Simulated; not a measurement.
# I(V) of Ru(0001) / 6.0 Å vacuum / Ru(0001)

Aim: the current through Ru(0001) / 6.0 Å vacuum / Ru(0001) against voltage, with the density solved under bias.

Method: plane-wave DFT, PBE, PAW files; density and current solved under bias between two reservoirs (Landauer), atoms on ideal sites; PAW set soft_1.

### Step 1. The starting structure

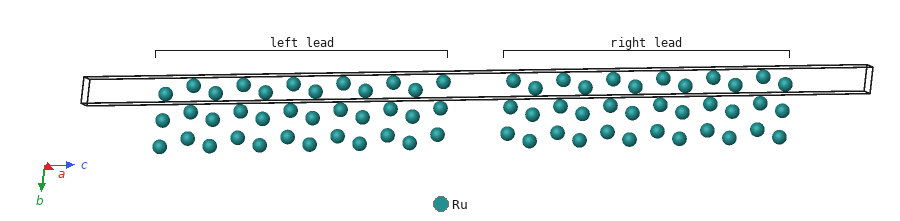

The cell as given, from the side, with the c axis across the page (ruthenium teal). 1×3×1 cells are drawn.

The cell holds 24 atoms: 24 Ru. Cell: a = 2.706 Å, b = 2.706 Å, c = 67.101 Å, α = 90.0°, β = 90.0°, γ = 120.0°. It derives from Ru. Regions: left lead, 12 atoms (12 Ru); right lead, 12 atoms (12 Ru). Vacuum lies along c.

### Step 2. The bias sweep

The density is solved on a 8×8 mesh with one point along the slab's normal, since vacuum closes the cell; the transmission takes a finer 18×18 mesh, because tunnelling weighs small parts of the zone. The current is taken at 300 K, and the energy step of 0.036 eV resolves that Fermi function; the density is filled with the wider smearing of 0.1 eV, which the coarser mesh needs. The outer part of each lead acts as a reservoir.

f

input.yaml

```yaml
crystal:
  lattice:
    - [2.7058, 0.0, 0.0]
    - [-1.3529, 2.3432915376, 0.0]
    - [0.0, 0.0, 67.1009]
  atoms:
    - { symbol: Ru, position: [0.3333333333, 0.6666666667, 0.1043205084] }
    - { symbol: Ru, position: [0.6666666667, 0.3333333333, 0.1362269359] }
    - { symbol: Ru, position: [0.3333333333, 0.6666666667, 0.1681333633] }
    - { symbol: Ru, position: [0.6666666667, 0.3333333333, 0.2000397908] }
    - { symbol: Ru, position: [0.3333333333, 0.6666666667, 0.2319462183] }
    - { symbol: Ru, position: [0.6666666667, 0.3333333333, 0.2638526458] }
    - { symbol: Ru, position: [0.3333333333, 0.6666666667, 0.2957590733] }
    - { symbol: Ru, position: [0.6666666667, 0.3333333333, 0.3276655008] }
    - { symbol: Ru, position: [0.3333333333, 0.6666666667, 0.3595719282] }
    - { symbol: Ru, position: [0.6666666667, 0.3333333333, 0.3914783557] }
    - { symbol: Ru, position: [0.3333333333, 0.6666666667, 0.4233847832] }
    - { symbol: Ru, position: [0.6666666667, 0.3333333333, 0.4552912107] }
    - { symbol: Ru, position: [0.6666666667, 0.3333333333, 0.5447087893] }
    - { symbol: Ru, position: [0.3333333333, 0.6666666667, 0.5766152168] }
    - { symbol: Ru, position: [0.6666666667, 0.3333333333, 0.6085216443] }
    - { symbol: Ru, position: [0.3333333333, 0.6666666667, 0.6404280718] }
    - { symbol: Ru, position: [0.6666666667, 0.3333333333, 0.6723344992] }
    - { symbol: Ru, position: [0.3333333333, 0.6666666667, 0.7042409267] }
    - { symbol: Ru, position: [0.6666666667, 0.3333333333, 0.7361473542] }
    - { symbol: Ru, position: [0.3333333333, 0.6666666667, 0.7680537817] }
    - { symbol: Ru, position: [0.6666666667, 0.3333333333, 0.7999602092] }
    - { symbol: Ru, position: [0.3333333333, 0.6666666667, 0.8318666367] }
    - { symbol: Ru, position: [0.6666666667, 0.3333333333, 0.8637730641] }
    - { symbol: Ru, position: [0.3333333333, 0.6666666667, 0.8956794916] }
kpoints:
  mp_grid: { grid: [8, 8, 1] }
hamiltonian:
  xc: pbe
  pseudopotentials: { kind: paw, paw: { folder: soft_1 } }
scf:
  occupations: { method: fermi_dirac, width: 0.1 }
  max_iter: 80
output:
  current_voltage:
    leads: [[5, 7], [17, 19]]
    bias: [0.3, 0.6, 1.0, 1.5, 2.0]
    kmesh: [18, 18]
    de: 0.036
    electrode_ends: [11, 12]
  write_potential: true
  write_density: true
  volumetric_format: npy
  elf: true
```

Started as:

```sh
$ dft run input.yaml --threads 4 --pin off --max-ram 15360MiB --backend cpu --events-out ev --progress --plain --runs-dir out
```

Numbers of over 12 decimals in the logs are rounded to 6 here.

What it wrote:

```text
Engine: dft, aarch64-unknown-linux-gnu
Pseudopotentials: kind: paw
Pseudopotential: Ru, paw, valence charge 16, recommended cutoff 420 eV (normal), soft_1/Ru.paw
Functional definition: PBE
  parameter kappa = 0.804
  parameter beta = 0.066725
  exchange = pbe_x(kappa = kappa, mu = beta*pi^2/3)
  correlation = pbe_c(beta = beta)
Crystal: 24 atoms, lattice volume = 425.452 Å³
Basis set: ecut = 420 eV, 8415 PW (Γ)
Bands: 231, of which v1, the nominal top of the filled ones, is band 192 counted from 1 (191 counted from 0)
Symmetry: 12 space group operations
Space group: P-6m2 (ITA 187), of the structure as read, at distance tolerance 7.5e-5 Å
k-points: 10 of 64 (time reversal used)
Non-local potential: Ru, projectors of the file, l = 0: 3, l = 1: 2, l = 2: 2, l = 3: 1
PAW form: soft (Blöchl's): semilocal exchange-correlation on the pseudo side does not see the compensation charge
PAW one-centre angular grid: Ru, 590 points (default); XC on 64 Gauss nodes
Initial density: superposition of atomic densities (neutral atoms: chi_scale 0, normalization atom)
Initial wavefunctions: pseudopotential atomic-orbital guess
Functional: x = pbe(κ = 0.804, μ = 0.219515), c = pbe(β = 0.066725)
SCF iter   1: F=—  HF=-141101.149548 eV  |F-HF|=—  |Δ(HF+E_count)|=         —  Δρ=1.05e-1  dr2=9.91e1  ethr=3.10e-3  ⟨swp⟩=6.9  Hψ=8683  notcnv=0  defer=13
preconditioner: auto → LDOS  [metal: Δε(μ)=0.021 eV  Ē_g=5.262 eV  σ=0.100 eV  W_gap=0.05  n_scr=62 (ndim 8)  ℏωp=24.9 eV  f_vac=0.206  D(μ)=18.38/eV (n_scr^D=160)  β→1.0]
SCF iter   2: F=—  HF=-141103.121443 eV  |F-HF|=—  |Δ(HF+E_count)|=    1.97e0  Δρ=1.13e-1  dr2=7.71e1  ethr=3.10e-3  ⟨swp⟩=3.5  Hψ=6320  notcnv=0  defer=16
SCF iter   3: F=—  HF=-141085.874884 eV  |F-HF|=—  |Δ(HF+E_count)|=    1.72e1  Δρ=6.18e-3  dr2=8.57e-1  ethr=3.10e-3  ⟨swp⟩=2.9  Hψ=5435  notcnv=0  defer=22
SCF iter   4: F=—  HF=-141085.850616 eV  |F-HF|=—  |Δ(HF+E_count)|=   2.43e-2  Δρ=2.42e-3  dr2=5.41e-2  ethr=2.23e-4  ⟨swp⟩=2.0  Hψ=3676  notcnv=0  defer=22
SCF iter   5: F=—  HF=-141085.844189 eV  |F-HF|=—  |Δ(HF+E_count)|=   6.43e-3  Δρ=9.22e-4  dr2=8.89e-3  ethr=1.41e-5  ⟨swp⟩=2.8  Hψ=3985  notcnv=0  defer=22
SCF iter   6: F=—  HF=-141085.843474 eV  |F-HF|=—  |Δ(HF+E_count)|=   7.15e-4  Δρ=3.59e-4  dr2=1.29e-3  ethr=2.31e-6  ⟨swp⟩=2.6  Hψ=3753  notcnv=0  defer=22
SCF iter   7: F=—  HF=-141085.843839 eV  |F-HF|=—  |Δ(HF+E_count)|=   3.65e-4  Δρ=1.69e-4  dr2=3.69e-4  ethr=3.36e-7  ⟨swp⟩=2.2  Hψ=3353  notcnv=0  defer=22
SCF iter   8: F=—  HF=-141085.843792 eV  |F-HF|=—  |Δ(HF+E_count)|=   4.70e-5  Δρ=5.34e-5  dr2=2.82e-5  ethr=9.62e-8  ⟨swp⟩=2.8  Hψ=3736  notcnv=0  defer=22
SCF iter   9: F=—  HF=-141085.844212 eV  |F-HF|=—  |Δ(HF+E_count)|=   4.21e-4  Δρ=2.35e-5  dr2=6.34e-6  ethr=7.34e-9  ⟨swp⟩=2.7  Hψ=4078  notcnv=0  defer=22
SCF iter  10: F=—  HF=-141085.844213 eV  |F-HF|=—  |Δ(HF+E_count)|=   1.17e-6  Δρ=7.93e-6  dr2=6.85e-7  ethr=1.65e-9  ⟨swp⟩=2.4  Hψ=3389  notcnv=0  defer=22
SCF iter  11: F=—  HF=-141085.844213 eV  |F-HF|=—  |Δ(HF+E_count)|=   7.10e-8  Δρ=3.37e-6  dr2=1.45e-7  ethr=2.60e-11  ⟨swp⟩=9.5  Hψ=7667  notcnv=0
SCF iter  12: F=-141085.844213 eV  HF=-141085.844213 eV  |F-HF|=6.32e-9  |Δ(HF+E_count)|=  9.02e-10  Δρ=1.66e-6  dr2=1.88e-8  ethr=2.60e-11  ⟨swp⟩=2.0  Hψ=4012  notcnv=0
SCF 1 converged in 12 iterations: F = -141085.844213 eV  dr2 = 1.88e-8
  greatest PAW one-centre occupation: 1.000 electrons in one spin orbital (limit 2), on the Ru atom at site 18 (counted from 0), in its partial waves of l = 0
bias +0 V, iteration  1: dr2 2.87e-1 eV, mean Fermi level 16.6954 eV
bias +0 V, iteration  2: dr2 8.66e-3 eV, mean Fermi level 16.6989 eV
bias +0 V, iteration  3: dr2 1.17e-3 eV, mean Fermi level 16.6968 eV
bias +0 V, iteration  4: dr2 1.13e-4 eV, mean Fermi level 16.6980 eV
bias +0 V, iteration  5: dr2 3.38e-6 eV, mean Fermi level 16.6984 eV
bias +0 V, iteration  6: dr2 2.98e-7 eV, mean Fermi level 16.6984 eV
bias +0 V, iteration  7: dr2 5.32e-8 eV, mean Fermi level 16.6985 eV
bias +0.3 V, iteration  1: dr2 2.50e2 eV, mean Fermi level 16.7064 eV
bias +0.3 V, iteration  2: dr2 4.63e1 eV, mean Fermi level 16.7007 eV
bias +0.3 V, iteration  3: dr2 2.54e-1 eV, mean Fermi level 16.6999 eV
bias +0.3 V, iteration  4: dr2 4.85e-3 eV, mean Fermi level 16.6990 eV
bias +0.3 V, iteration  5: dr2 2.30e-4 eV, mean Fermi level 16.6991 eV
bias +0.3 V, iteration  6: dr2 4.79e-6 eV, mean Fermi level 16.6990 eV
bias +0.3 V, iteration  7: dr2 8.38e-7 eV, mean Fermi level 16.6989 eV
bias +0.3 V, iteration  8: dr2 3.29e-7 eV, mean Fermi level 16.6989 eV
bias +0.3 V, iteration  9: dr2 2.70e-8 eV, mean Fermi level 16.6989 eV
bias +0.6 V, iteration  1: dr2 2.71e-4 eV, mean Fermi level 16.6994 eV
bias +0.6 V, iteration  2: dr2 1.65e-5 eV, mean Fermi level 16.6991 eV
bias +0.6 V, iteration  3: dr2 1.50e-6 eV, mean Fermi level 16.6990 eV
bias +0.6 V, iteration  4: dr2 1.09e-6 eV, mean Fermi level 16.6989 eV
bias +0.6 V, iteration  5: dr2 2.63e-8 eV, mean Fermi level 16.6989 eV
bias +1 V, iteration  1: dr2 3.17e-3 eV, mean Fermi level 16.6995 eV
bias +1 V, iteration  2: dr2 4.99e-4 eV, mean Fermi level 16.6993 eV
bias +1 V, iteration  3: dr2 2.95e-5 eV, mean Fermi level 16.6992 eV
bias +1 V, iteration  4: dr2 4.13e-6 eV, mean Fermi level 16.6991 eV
bias +1 V, iteration  5: dr2 1.05e-6 eV, mean Fermi level 16.6991 eV
bias +1 V, iteration  6: dr2 9.29e-8 eV, mean Fermi level 16.6991 eV
bias +1.5 V, iteration  1: dr2 1.21e-2 eV, mean Fermi level 16.6991 eV
bias +1.5 V, iteration  2: dr2 3.04e-3 eV, mean Fermi level 16.6989 eV
bias +1.5 V, iteration  3: dr2 3.43e-4 eV, mean Fermi level 16.6987 eV
bias +1.5 V, iteration  4: dr2 1.29e-5 eV, mean Fermi level 16.6986 eV
bias +1.5 V, iteration  5: dr2 4.02e-6 eV, mean Fermi level 16.6987 eV
bias +1.5 V, iteration  6: dr2 9.74e-8 eV, mean Fermi level 16.6987 eV
bias +2 V, iteration  1: dr2 3.71e-3 eV, mean Fermi level 16.6987 eV
bias +2 V, iteration  2: dr2 7.08e-4 eV, mean Fermi level 16.6985 eV
bias +2 V, iteration  3: dr2 1.68e-4 eV, mean Fermi level 16.6981 eV
bias +2 V, iteration  4: dr2 9.48e-6 eV, mean Fermi level 16.6980 eV
bias +2 V, iteration  5: dr2 3.30e-5 eV, mean Fermi level 16.6979 eV
bias +2 V, iteration  6: dr2 8.07e-7 eV, mean Fermi level 16.6980 eV
bias +2 V, iteration  7: dr2 1.08e-7 eV, mean Fermi level 16.6980 eV
bias +2 V, iteration  8: dr2 2.94e-8 eV, mean Fermi level 16.6980 eV
transmission: 174 of 1739 steps passed
transmission: 348 of 1739 steps passed
[...]
transmission: 1739 of 1739 steps passed
WARN: The output density's exchange-correlation potential varies sharply where the density is thin. Do not read a vacuum level from v_tot or v_xc, or from such a field of the output density. On a cell that repeats whose density bears no net charge and no dipole along the vacuum's axis use v_es (v_loc + v_h of the components); under efield.dipole_correction with no amplitude use v_es + v_field, which holds any externa [...]
SCF converged after 12 iterations
Free energy (F): -141085.844213 eV
Harris-Foulkes:  -141085.844213 eV  (|F-HF|=6.32e-9)
Internal energy: -141085.111825 eV  (E = F + TS)
E sigma→0 (E₀):  -141085.478019 eV
Entropy (-TS):   -0.732388 eV (-30.516 meV/atom)
Fermi energy:    16.688805 eV
--- Per-component energies (eV) ---
  E_band       = -3857.540707
  E_kinetic    = 11034.445756
  E_local      = -608989.754765  (includes V_loc(G=0)·N_el)
  E_nonlocal   = 9907.028803
  E_hartree    = 298104.767193
  E_xc         = -4074.679120
  E_vxc        = -5152.202129  (∫ρ·V_xc dr)
  E_paw        = -84037.337376  (= ΣΔE_a)
  E_vpaw       = -6866.613321  (= ΣTr[D̂ρ^β])
  E_aug_tail   = 0.015020  (compensation charges beyond the density's cutoff)
  E_ewald      = 236970.402664
  E_smearing   = -0.732388  (= −TS)
  E_closure    = -0.000000  (closes the sum)
  Σ components = -141085.844213   (vs F -141085.844213, Δ=0.00e0)
--- Band table (eV; the first three rows and the last of 10) ---
  k-point 0: bands = [... 188 lower, 15.6091, 15.6670, 15.6903, 15.6903, 15.6903, 15.6903, 16.0260, 16.0260, ... 35 higher]
  k-point 1: bands = [... 188 lower, 15.2798, 15.2800, 15.3267, 15.3267, 15.5834, 15.5834, 15.6469, 15.6863, ... 35 higher]
  k-point 2: bands = [... 188 lower, 15.9738, 15.9738, 16.0589, 16.0688, 16.1025, 16.1186, 16.2085, 16.2086, ... 35 higher]
  k-point 9: bands = [... 188 lower, 17.3481, 17.3535, 17.3633, 17.3680, 17.6105, 17.6106, 17.6463, 17.6465, ... 35 higher]
--- Current–voltage curve ---
  leads      : [5, 7] from 7.00 to 30.55 and [17, 19] from 36.55 to 60.10 Å, reservoirs outside 21.99 and 45.11
  electrodes : end at 30.55 and 36.55 Å
  density    : 259 bands, filled at a thermal energy of 1.000e-1 eV; current at 300 K
  bias (V)   current (A)   every other point   every other energy   edges, levels   drop (V)   electrons moved   misfit (meV)   iterations
        +0      0.0000e0            0.0000e0             0.0000e0        0.0000e0     +0.000            0.00e0           56.7   7
      +0.3     5.7515e-7           4.6460e-7            5.7263e-7      7.5915e-11     +0.296           3.72e-3           56.9   9
      +0.6     9.6236e-7           9.2496e-7            9.6917e-7       1.3402e-9     +0.592           7.43e-3           57.5   5
        +1     1.1544e-6           1.1292e-6            1.1553e-6       3.7413e-9     +0.986           1.23e-2           58.6   6
      +1.5     1.5167e-6           1.3898e-6            1.5049e-6       1.0482e-8     +1.481           1.82e-2           59.2   6
        +2     2.1181e-6           1.7219e-6            2.1165e-6       1.3891e-8     +1.978           2.45e-2           60.5   8
  At 0 V the conductance is 2.3551e-6 S, 3.7144e13 S/m².
```

It took 20 min on 4 threads of Arm Neoverse V1, shared host; peak memory 3 GiB.

Reading the cycles: dr2 is the Hartree energy of the density residual (eV), the measure of convergence; HF is the Harris–Foulkes estimate of the energy, which meets the free energy F at convergence.

Numbers from this step:

```
free energy                 : -141085.8442 eV
energy at zero smearing     : -141085.4780 eV
Fermi energy                : 16.69 eV
conductance at 0 V          : 3.71e13 S/m²
conductance at 0 V per cell : 0.03040 G₀
current at 0.3 V            : 5.75e-7 A
voltage drop at 0.3 V       : 0.2960 V
current at 0.6 V            : 9.62e-7 A
voltage drop at 0.6 V       : 0.5921 V
current at 1 V              : 1.15e-6 A
voltage drop at 1 V         : 0.9860 V
current at 1.5 V            : 1.52e-6 A
voltage drop at 1.5 V       : 1.481 V
current at 2 V              : 2.12e-6 A
voltage drop at 2 V         : 1.978 V
cell area                   : 6.340 Å²
```

Cell area 6.340 Å². Current through one cell, I against bias:

```csv
bias (V),"current through one cell, I (μA)"
0.000,0
0.300,0.575
0.600,0.962
1.000,1.15
1.500,1.52
2.000,2.12
```

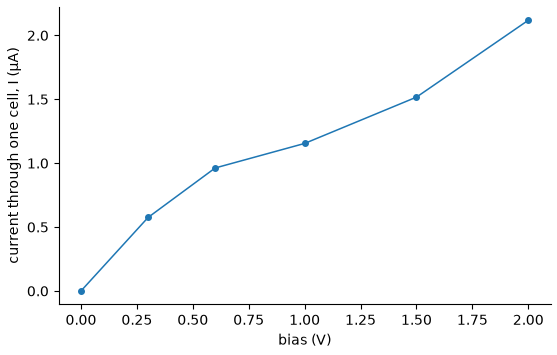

Current through one cell, I, plotted against bias.

Curves for up to five of the biases; the window between the two Fermi levels is ±V/2. The transmission per spin, zone mean by energy, zero at the mean Fermi level; read off at these points:

```
energy (eV)     0 V   0.3 V   0.6 V    1.5 V      2 V
     -1.250       -       -       -        -  0.00667
     -1.000       -       -       -   0.0116  0.00693
     -0.750       -       -       -  0.00723   0.0161
     -0.540       -       -  0.0379  0.00966  0.00681
     -0.500       -       -  0.0187   0.0163  0.00511
     -0.250  0.0564  0.0274  0.0286   0.0128  0.00295
     -0.216  0.0386  0.0296  0.0204  0.00813  0.00341
     -0.072  0.0309  0.0252  0.0363  0.00799   0.0177
      0.000  0.0517  0.0200  0.0233  0.00444   0.0101
      0.072  0.0220  0.0298  0.0191  0.00929   0.0108
      0.144  0.0263  0.0186  0.0155  0.00932   0.0295
      0.250  0.0191  0.0132  0.0134   0.0140  0.00878
      0.396       -  0.0229  0.0105   0.0222   0.0281
      0.500       -       -  0.0197   0.0191   0.0196
      0.750       -       -       -   0.0175   0.0213
      0.936       -       -       -   0.0258   0.0210
      1.000       -       -       -   0.0170   0.0232
      1.250       -       -       -        -   0.0223
```

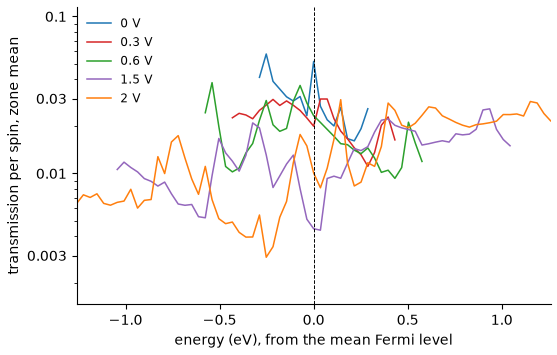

Transmission per spin, zone mean against energy.

The open channels of the leads at 0 V, zone mean by energy, zero at the Fermi level:

```csv
energy (eV),channels left,channels right
-0.288,1.34,1.34
-0.252,1.34,1.34
-0.216,1.38,1.38
-0.180,1.41,1.41
-0.144,1.52,1.52
-0.108,1.45,1.45
-0.072,1.45,1.45
-0.036,1.43,1.43
0.000,1.41,1.41
0.036,1.41,1.41
0.072,1.41,1.41
0.108,1.41,1.41
0.144,1.40,1.40
0.180,1.28,1.28
0.216,1.30,1.30
0.252,1.30,1.30
0.288,1.27,1.27
```

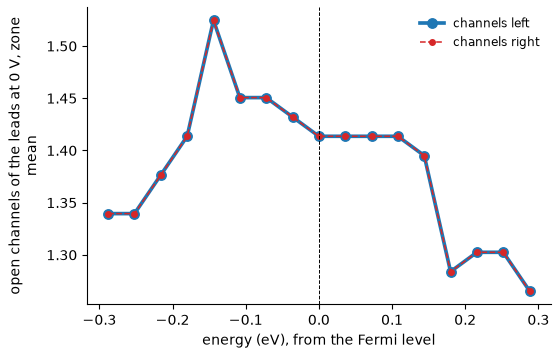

Open channels of the leads at 0 V, zone mean, plotted against energy.

The Hartree potential energy less that at 0 V, planar mean by z:

```csv
z (Å),0.3 V (eV),0.6 V (eV),1 V (eV),1.5 V (eV),2 V (eV)
10,0.151,0.301,0.501,0.751,1.00
20,0.149,0.297,0.495,0.742,0.989
30,0.148,0.296,0.492,0.738,0.985
40,-0.148,-0.296,-0.494,-0.740,-0.989
50,-0.148,-0.296,-0.494,-0.743,-0.993
60,-0.149,-0.300,-0.499,-0.750,-1.00
```

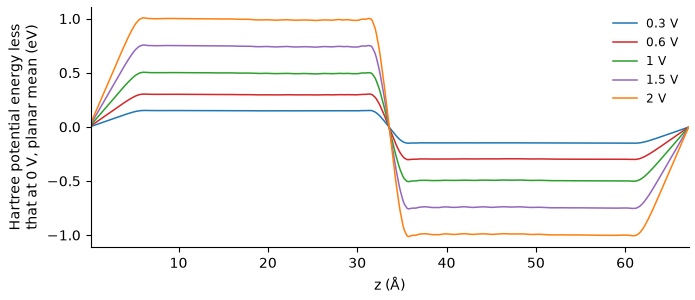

Hartree potential energy less that at 0 V, planar mean against z.

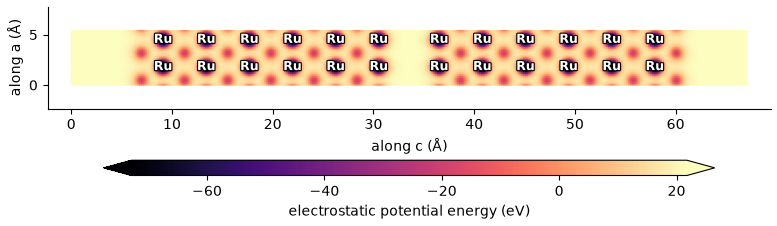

Electrostatic potential energy in the ca plane at fractional y = 0.333, with atoms of Ru within 0.2 Å of it. With pseudopotentials it is smooth inside the atoms' cores, unlike the true potential.

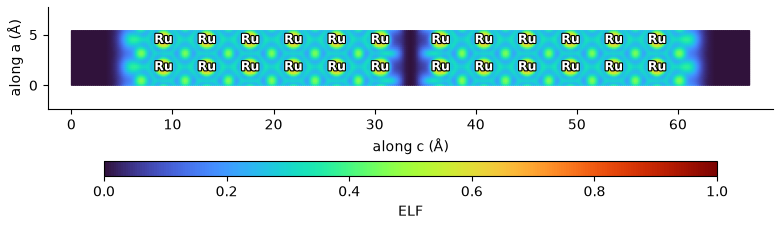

ELF in the ca plane at fractional y = 0.333, with atoms of Ru within 0.2 Å of it. It is the smooth field of the valence electrons, not physical close to the nuclei.

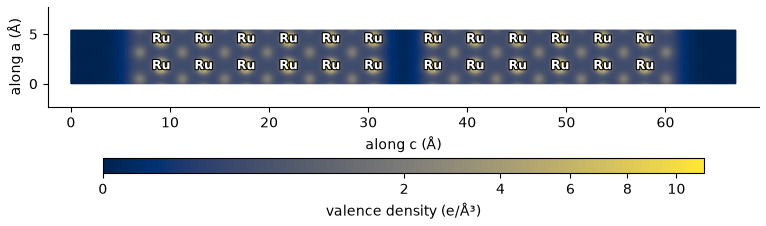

Valence density in the ca plane at fractional y = 0.333, with atoms of Ru within 0.2 Å of it. It is the smooth field of the valence electrons, not physical close to the nuclei. The colour scale is stretched toward low values.

The biased cycles converged, and the potential of a lead differs from one period to the next by at most 61 meV, more than the few hundredths of an eV wanted.

By hand: at 2 V the transmission averages 0.0136 per spin between −V/2 and V/2, so I ≈ G0 T V = 7.748×10⁻⁵ S × 0.0136 × 2 V = 2.1e-6 A, against 2.1e-6 A from the program's sum.

### Step 3. Slope of the curve

v

This step: plane-wave DFT, PBE, PAW files; density and current solved under bias between two reservoirs (Landauer), differences of the sweep; PAW set soft_1.

dI/dV by differences against bias:

```csv
bias (V),dI/dV by differences (G0 a cell)
0.150,0.0247
0.450,0.0167
0.800,0.00620
1.250,0.00935
1.750,0.0155
```

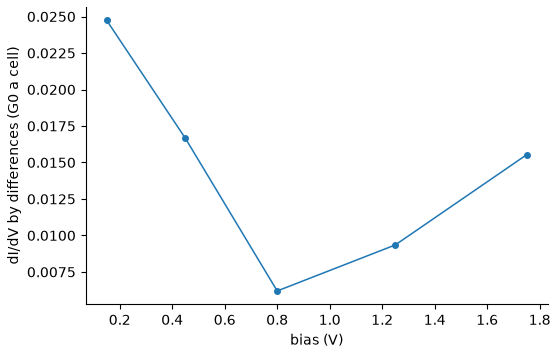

dI/dV by differences, plotted against bias.

(Continued in part 2 of 2.)

[Logs are printed without paths, hosts, clocks, repeated set-up lines and the standing remarks that a program may print on its own settings, such as how far it seeks lower states.]

[Hosts, paths, dates, database ids (printed as entryN), source tags and the programs' standing remarks are cut or masked in the printed files.]
